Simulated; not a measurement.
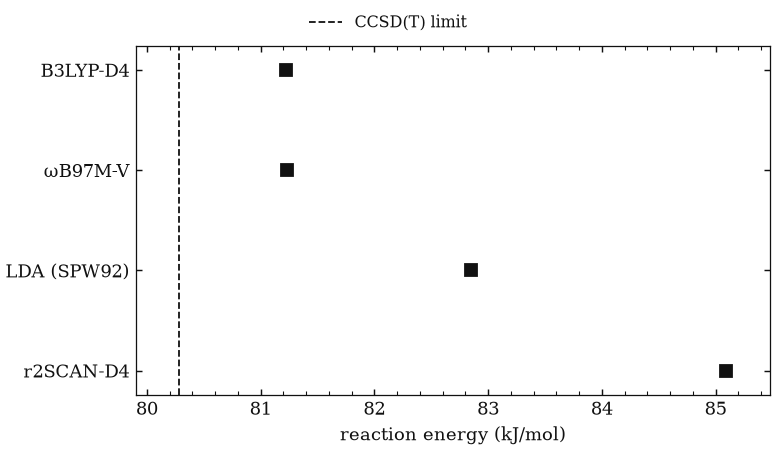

Electronic reaction energy of CH₅BSSi (CB1[SiH2]S1) + CH₄FN (NCF) → C₂H₆FN (CNCF) + BSiH₃S (B1[SiH2]S1) (SMILES in brackets) at several levels (functionals in def2-TZVPP unless a basis is named), isolated molecules at PBE0-D4 triple-zeta geometries, minima by their frequencies, no zero-point or thermal terms. The line is frozen-core CCSD(T) at the basis limit (MP2 extrapolated from triple and quadruple zeta, plus CCSD(T) less MP2 in a smaller set).

Q: What range do the values span, the line included?

A: From 80.3 kJ/mol (CCSD(T) limit) to 85.1 kJ/mol (r2SCAN-D4).

Q: Which level comes closest to the line (CCSD(T) limit), and which misses most?

A: Closest B3LYP-D4 (81.2 kJ/mol) and ωB97M-V (81.2 kJ/mol), against 80.3 kJ/mol; farthest r2SCAN-D4 (85.1 kJ/mol).

Caveats: one conformer of each flexible molecule.
